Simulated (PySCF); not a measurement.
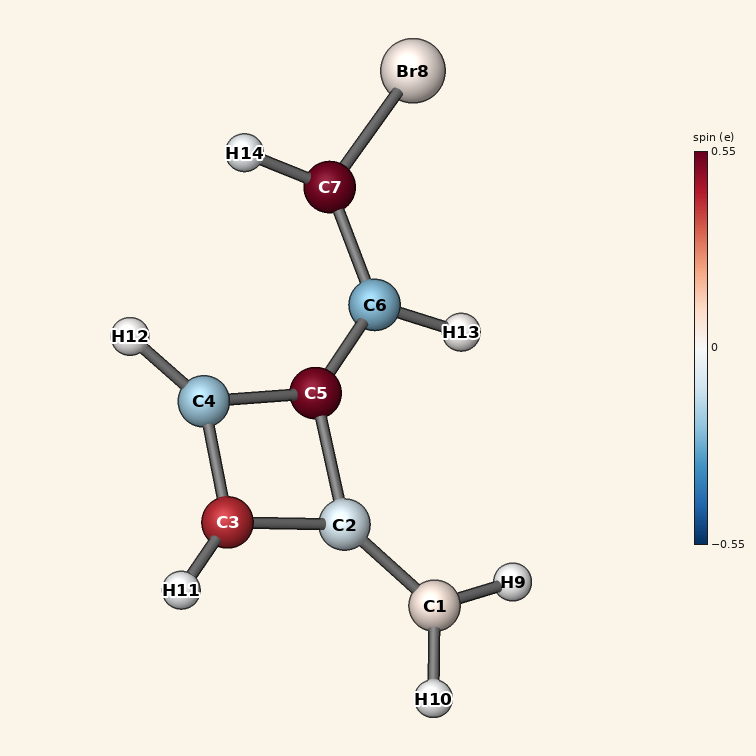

Atoms are coloured by their Mulliken spin populations. The species is neutral and a spin doublet. Computed geometry: GFN2-xTB optimisation. No frequency run is at hand to confirm it as a minimum. Level of theory: UKS B3LYP, def2-TZVP-core on Br, pcH-1 on C H, non-relativistic (PySCF 2.14.0).

Give the Mulliken spin populations atom by atom.

```json
{"atom": "C1", "value (e)": "0.06"}
{"atom": "C2", "value (e)": "−0.09"}
{"atom": "C3", "value (e)": "0.40"}
{"atom": "C4", "value (e)": "−0.19"}
{"atom": "C5", "value (e)": "0.52"}
{"atom": "C6", "value (e)": "−0.23"}
{"atom": "C7", "value (e)": "0.53"}
{"atom": "Br8", "value (e)": "0.04"}
{"atom": "H9", "value (e)": "0.00"}
{"atom": "H10", "value (e)": "0.00"}
{"atom": "H11", "value (e)": "−0.02"}
{"atom": "H12", "value (e)": "0.01"}
{"atom": "H13", "value (e)": "0.01"}
{"atom": "H14", "value (e)": "−0.02"}
```

Mulliken values depend strongly on the basis set. The geometry is semi-empirical. Around Br such bond lengths and angles can be off by a tenth of an ångström or more and by several degrees, and values that hang on the shape move with them.

The PySCF run behind this (14 atoms in its input) needed 4.3 min (wall time) on one thread of Arm Neoverse V1, with a peak memory of 1.3 GiB. The host was shared with other jobs, which can slow a run.
